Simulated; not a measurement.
# A thicker film of SiC (10-10) from two thinner ones

In a field along its normal an insulating film takes a dipole p. Written as a length, p/(ε₀AE), it should grow by 1 − 1/ε for each ångström added.

**Method.** Plane waves with PAW datasets (the program's set soft_2), LDA; wurtzite films relaxed at a bulk in-plane lattice constant near the measured one, then held in weak fields of both signs with a dipole correction (A is the cell's area, E the outer field).

```tsv
run	distance between the outer atoms (Å)	p/(ε₀AE) (Å)
3 units	5.925	7.736
4 units	8.570	9.994
6 units	13.856	?
```

**Question.** What value belongs in the row marked “?”, and how far can the other rows tell?

Two rows fix a line: slope = (9.994 − 7.736) / (8.570 − 5.925) = 0.8537, intercept 2.6778. That slope means ε = 1/(1 − 0.8537) = 6.84. At 13.856 it gives 0.8537 × 13.856 + 2.6778 = 14.507 Å, beyond the rows fitted. Rounding of the rows alone allows about ±0.005 Å there; two rows can't show whether the line holds.

The run itself gives 14.493 Å: a miss of −0.014 Å, or 0.1 % of the value. The length is met to within 1 %, though ε is more sensitive than the length: the two thickest films give ε = 6.72.

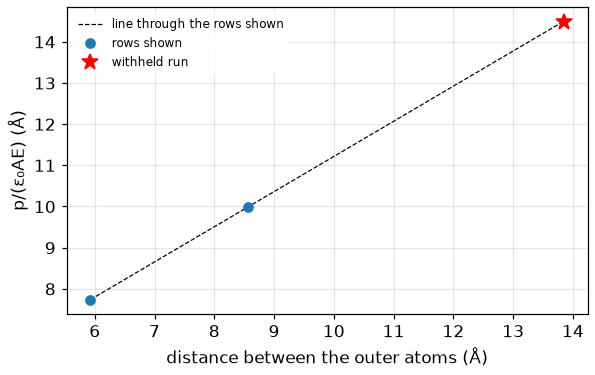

The fit and the withheld run.

Caveats: This is the electronic response alone. A unit is one step of the cut along the normal (a plane, a pair of planes or a cell), and the layers relax along it, away from their bulk spacing where the functional's lattice constant differs from the one held.

Measured cost of this study's runs, whether or not they are used above (LDA, SiC, k-mesh 8×6×1, cutoff 420 eV), all on 4 threads of Arm Neoverse V2, shared host:

| run | atoms | runs | wall time |
| --- | --- | --- | --- |
| relaxation of atoms | 12 | 3 | 20 to 34 s each |
| SCF | 12 | 3 | 8.2 to 9.4 s each |
| relaxation of atoms | 16 | 1 | 54 s |
| SCF | 16 | 3 | 14 to 16 s each |
| relaxation of atoms | 24 | 3 | 67 s to 1.9 min each |
| SCF and DOS | 24 | 1 | 30 s |
| SCF | 24 | 2 | 34 s each |

[Logs are printed without paths, hosts, clocks, repeated set-up lines and the standing remarks that a program may print on its own settings, such as how far it seeks lower states.]
